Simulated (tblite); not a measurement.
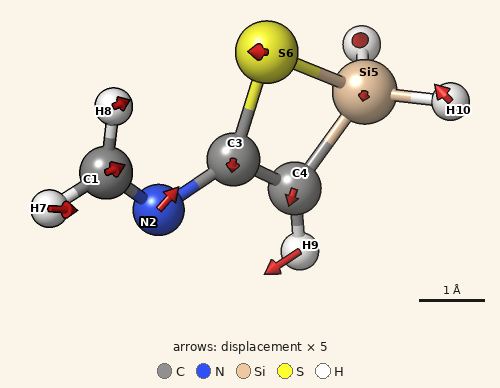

A relaxation of C3H5NSSi. The starting structure is drawn; red arrows show the displacements, 5 times their true length. The two geometries are superimposed by the best rigid fit.

A ball-and-stick model, seen at a tilt.

Theory: GFN2-xTB geometry optimisation, gas phase in tblite 0.8.0. 

Question: Describe the change and its energy.

Answer: The atom that moves furthest after the best rigid fit is an H atom (0.14 Å). Largest moves by element: H 0.14 Å, N 0.10 Å, S 0.08 Å, C 0.08 Å, Si 0.04 Å. Near-neighbour distances that change, for instance: C–N 1.460 → 1.350 Å, S–Si 2.099 → 2.190 Å, C–S 1.774 → 1.817 Å, H–Si 1.492 → 1.453 Å. Among the angles between lasting bonds that change: N–C–S 131.5° → 125.2°, C–N–C 116.9° → 122.1°, Si–C–H 131.8° → 137.0°. The energy falls by 0.457 eV in 32 geometry steps. The run took 0.3 s on 1 thread of Arm Neoverse N1 (shared host).
